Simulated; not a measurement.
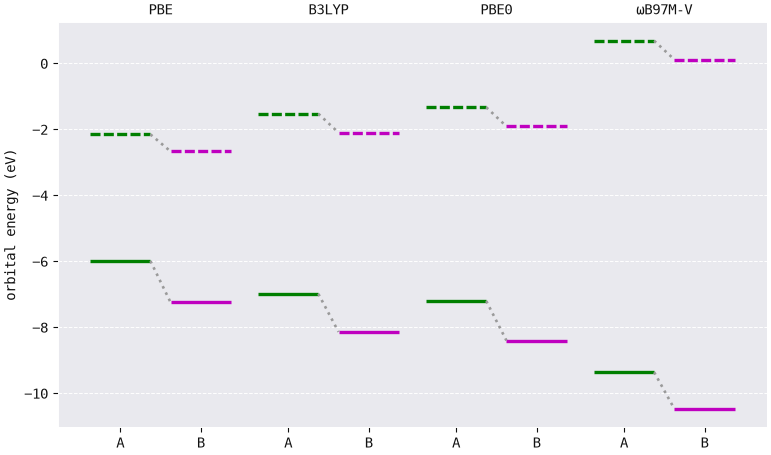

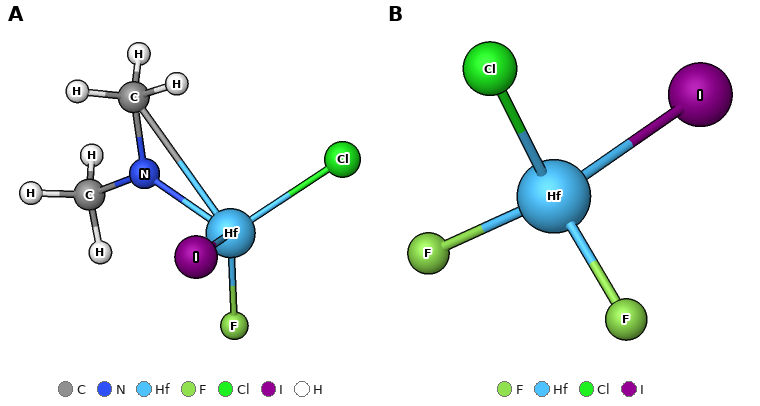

One change: A, C₂H₆ClFHfIN (SMILES C[N](C)[Hf]([F])([Cl])[I]), becomes B, HfIClF₂ (SMILES [F][Hf]([F])([Cl])[I]). C₂H₆N (bound through N) on Hf is replaced by F. HOMO (solid) and LUMO (dashed) computed in def2-TZVPP at PBE0-D4/def2-TZVP geometries, both minima by their frequencies, gas phase. Empty levels above zero depend strongly on the basis.

Question: What does the change do to HOMO and LUMO?

Answer: PBE: the HOMO falls by 1.26 eV, the LUMO falls by 0.52 eV, and the separation goes from 3.84 to 4.58 eV. B3LYP: the HOMO falls by 1.15 eV, the LUMO falls by 0.57 eV, and the separation goes from 5.46 to 6.04 eV. PBE0: the HOMO falls by 1.20 eV, the LUMO falls by 0.58 eV, and the separation goes from 5.87 to 6.49 eV. ωB97M-V: the HOMO falls by 1.11 eV, the LUMO falls by 0.57 eV, and the separation goes from 10.05 to 10.59 eV.

Question: Do the functionals agree on the effect?

Answer: They agree on the direction for both levels; the HOMO shift lies between −1.26 and −1.11 eV and the LUMO shift between −0.58 and −0.52 eV, while the separations themselves differ by up to 6.2 eV between functionals.

Caveats: core potentials past krypton; spin-orbit coupling is left out, and with I and Hf it can shift these values; one conformer of each flexible molecule.
